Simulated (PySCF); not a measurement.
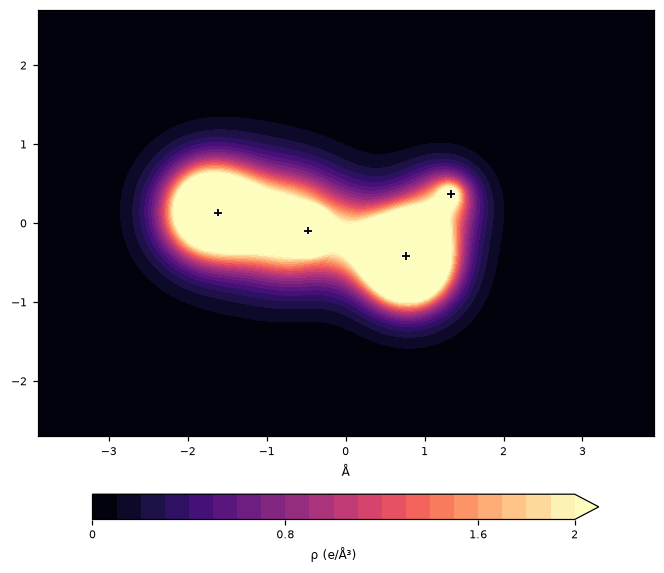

The total electron density on a plane through atoms (crosses mark nuclei in the plane).

Computed with DFT single point, gas phase, functional PBE0 (PySCF 2.14.0, density-fitted response routines).

Candidates:
A. C₅H₅N (SMILES c1ccncc1)
B. C₄H₅BF₃ (charge −1)
C. CHNO (SMILES N#CO)

> Which candidate gave the map?

Candidate C: CHNO on the molecular plane, which holds N, C, O and H. C–N (1.16 Å): ρ is about 3.5 e/Å³ halfway. C–O (1.29 Å): ρ at the midpoint is about 2.7 e/Å³.

Timing: 3 timed runs behind this (inputs of 4 to 13 atoms) took 1.9 to 15 s of wall time each, on one thread of Arm Neoverse V1. The hosts were shared with other jobs, which can slow a run.
